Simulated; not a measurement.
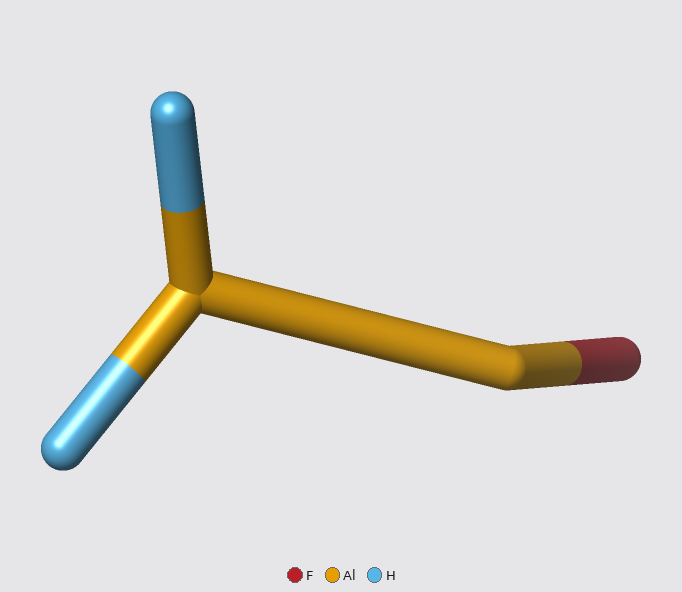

State: neutral, doublet. The geometry was computed by an optimisation with PBE0-D4/def2-TZVP. No frequency run is at hand to confirm it as a minimum. Properties computed with UKS ωB97M-V/def2-TZVPP.

Predict the main results.

The species is Al₂FH₂.
- ⟨S²⟩ of the determinant: 0.757

The wB97M-V/def2-TZVPP run behind this (5 atoms in its input) took 9 s on 2 threads of Arm Neoverse V2. The host was shared, so the time is rough. The program was a development build.
